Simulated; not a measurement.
# Layer-resolved density of states of Sc/Cu(110)

The density of states of Sc/Cu(110), projected onto the atoms of each layer (r²SCAN, 4 × 6 k-points in the plane). Symbols along the top name the layers, the dashed line is the Fermi level. The brightest or darkest 1 % of values share one colour.

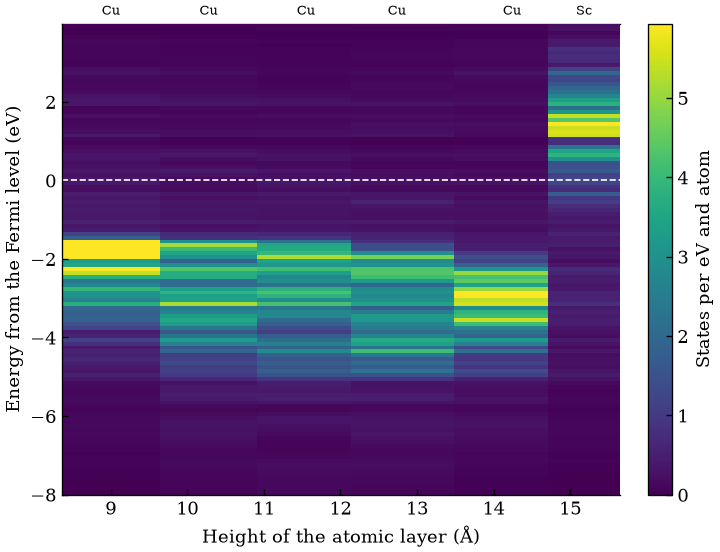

Within 1 eV of the Fermi level the Sc layer at 15.2 Å has the most states, 1.46 per eV and atom, and the Cu layer at 14.2 Å the fewest, 0.19. There is one Sc atom to 18.4 Å² of surface. Sc sits on the upper face alone. The lower face is bare.

Values given without a source come from calculations.

Measured cost: 48 min on 4 threads of Arm Neoverse V1, shared host (relaxation of atoms and DOS, r2SCAN, ScCu10, 22 atoms, k-mesh 4×6×1, cutoff 500 eV).
